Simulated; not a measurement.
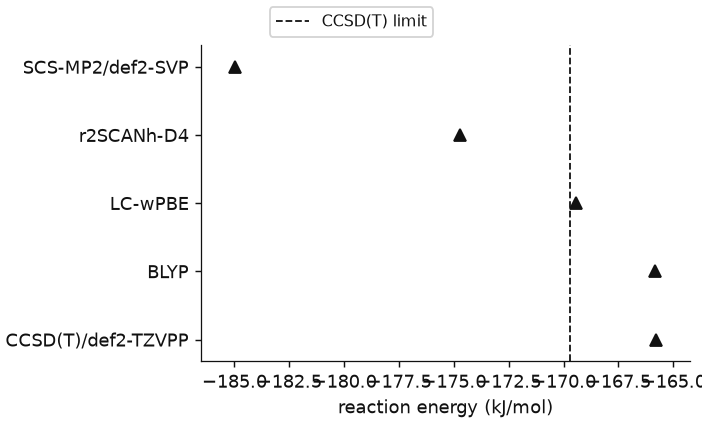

Electronic reaction energy of CH₇Al₂N ([CH3][Al]([NH2])[AlH2]) + HCl (Cl) → CH₅AlClN ([CH3][Al]([NH2])[Cl]) + AlH₃ ([AlH3]) (SMILES in brackets) at several levels (functionals in def2-TZVPP unless a basis is named), isolated molecules at PBE0-D4 triple-zeta geometries, minima by their frequencies, no zero-point or thermal terms. The line is frozen-core CCSD(T) at the basis limit (MP2 extrapolated from triple and quadruple zeta, plus CCSD(T) less MP2 in a smaller set). No dispersion term is added to LC-wPBE and BLYP. The distance of SCS-MP2/def2-SVP and CCSD(T)/def2-TZVPP to the limit includes basis error.

What do zero-point energy and temperature add?

Answer. Zero-point change 0.3 kJ/mol; at 298.15 K and 1 bar the CCSD(T) limit plus thermal terms gives an enthalpy of reaction of −172.3 and a free energy of −165.6 kJ/mol (harmonic PBE0-D4 modes, ideal gas).

Give the values.

Answer.
| level | kJ/mol | less CCSD(T) limit |
| --- | --- | --- |
| SCS-MP2/def2-SVP | −185.0 | −15.3 |
| r2SCANh-D4 | −174.7 | −5.0 |
| LC-wPBE | −169.4 | 0.3 |
| BLYP | −165.8 | 3.9 |
| CCSD(T)/def2-TZVPP | −165.8 | 3.9 |
| CCSD(T) limit | −169.7 | 0.0 |
